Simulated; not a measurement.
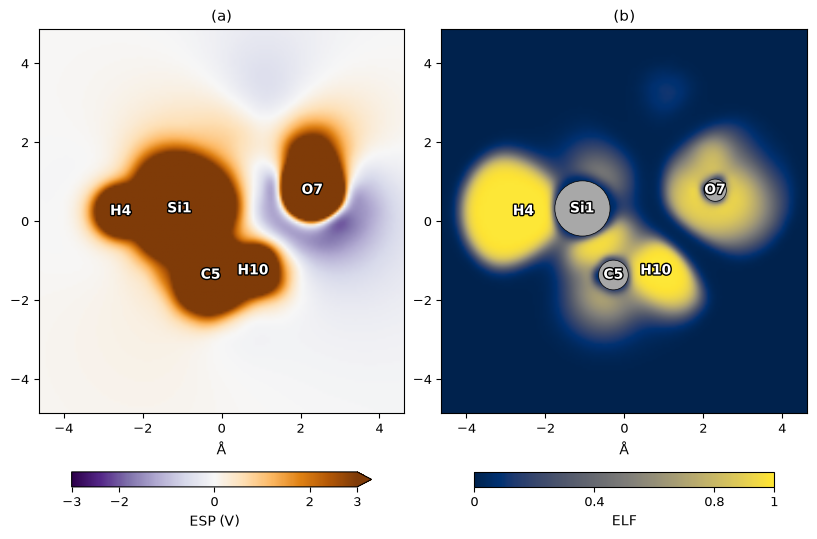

Figure 1: CH$_{6}$Si···H$_{2}$O···HF. (a) molecular electrostatic potential; (b) ELF on the plane of atoms H4, Si1 and C5. Grey discs cover the atomic cores in the ELF map.

The reactant side of a reaction path; geometry: PBE0-D4/def2-TZVP.

Method: RKS PBE0-D4/def2-TZVPP.

Input

```
crystal:
  periodic: [false, false, false]
  atoms:
    - {symbol: Si, position_ang: [-0.439362, -1.138685, -0.469085]}
    - {symbol: H, position_ang: [-0.212730, -1.196494, 1.015253]}
    - {symbol: H, position_ang: [-1.610699, -0.259916, -0.711143]}
    - {symbol: H, position_ang: [-0.808985, -2.528795, -0.849726]}
    - {symbol: C, position_ang: [1.104664, -0.562937, -1.330909]}
    - {symbol: H, position_ang: [-0.191215, 1.895251, 1.415734]}
    - {symbol: O, position_ang: [0.122631, 2.062723, 0.519514]}
    - {symbol: H, position_ang: [-0.753054, -0.141537, 2.096172]}
    - {symbol: F, position_ang: [-0.930774, 0.548819, 2.700237]}
    - {symbol: H, position_ang: [1.354564, 0.441751, -0.986394]}
    - {symbol: H, position_ang: [1.940578, -1.233125, -1.119924]}
    - {symbol: H, position_ang: [0.951912, -0.539913, -2.412428]}
    - {symbol: H, position_ang: [-0.527429, 2.652960, 0.132800]}
basis:
  gaussian: {orbitals: def2-TZVPP}
hamiltonian: {xc: pbe0, dispersion: d4}
output: {orbitals: {seedname: orbitals}}
```

Launched as:

```sh
dft run in.yaml --threads 8 --pin off --events-out ev --progress --plain --max-ram 19148MiB
```

> What do the fields say about this system?

- Atoms in the plane: Si, H, C and O.
- C–Si (1.86 Å): the ELF peaks at about 0.95 between the atoms: a covalent bond.
- C–H (1.09 Å): the ELF climbs to about 1 towards the hydrogen, as it does in any bond to H; an ordinary covalent bond to hydrogen.
- Si–H (1.49 Å): the ELF climbs to about 1 towards the hydrogen.
- The ELF also peaks beside O7, away from the bonds: lone-pair regions.
- Outside the dense part of the complex the potential is most negative (−2.0 V) near O7.

The PBE0-D4/def2-TZVPP run behind this (13 atoms in its input) took 1.4 s on 8 threads of Arm Neoverse V1. The host was shared, and the program was a development build.
